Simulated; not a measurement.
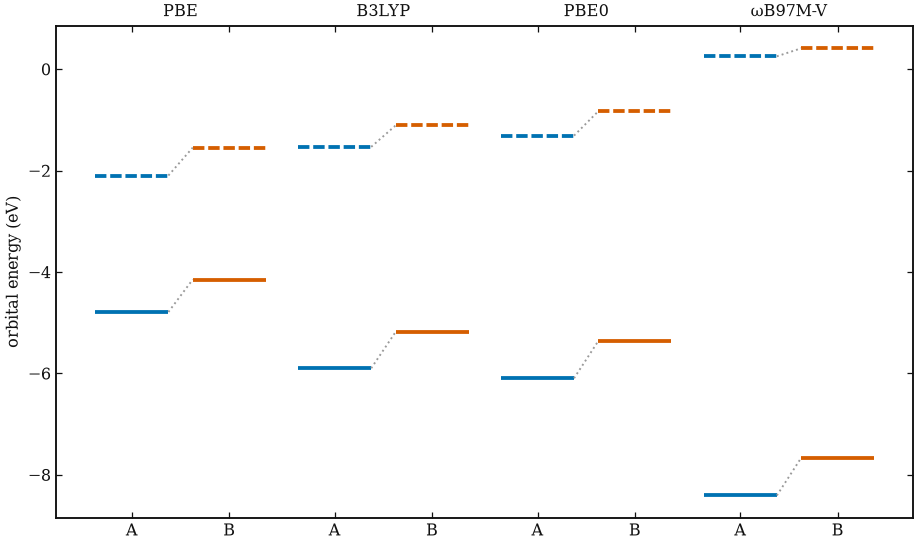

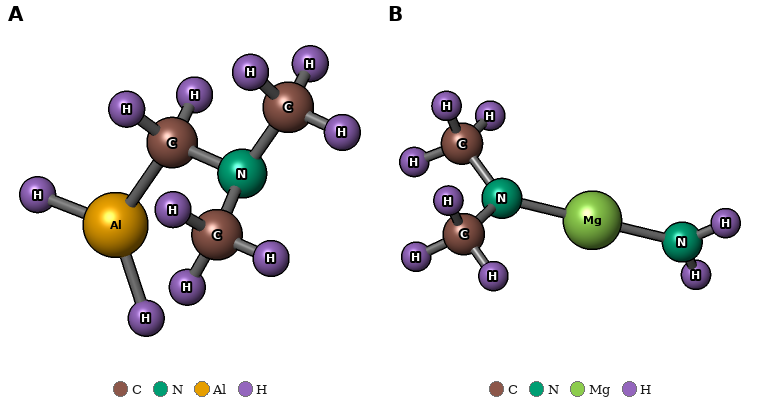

One change: A, C₃H₁₀AlN (SMILES CN(C)[CH2][AlH2]), becomes B, C₂H₈MgN₂ (SMILES C[N](C)[Mg][NH2]). CH₄Al (bound through C) on N is replaced by MgNH₂ (bound through Mg). HOMO (solid) and LUMO (dashed) computed in def2-TZVPP at PBE0-D4/def2-TZVP geometries, both minima by their frequencies, gas phase. Empty levels above zero depend strongly on the basis.

What does the change do to HOMO and LUMO?

PBE: the HOMO rises by 0.64 eV, the LUMO rises by 0.55 eV, and the separation goes from 2.69 to 2.60 eV. B3LYP: the HOMO rises by 0.71 eV, the LUMO rises by 0.42 eV, and the separation goes from 4.37 to 4.07 eV. PBE0: the HOMO rises by 0.74 eV, the LUMO rises by 0.48 eV, and the separation goes from 4.79 to 4.53 eV. ωB97M-V: the HOMO rises by 0.74 eV, the LUMO rises by 0.16 eV, and the separation goes from 8.66 to 8.08 eV.

Do the functionals agree on the effect?

They agree on the direction for both levels; the HOMO shift lies between 0.64 and 0.74 eV and the LUMO shift between 0.16 and 0.55 eV, while the separations themselves differ by up to 6.0 eV between functionals.

Caveats: one conformer of each flexible molecule.
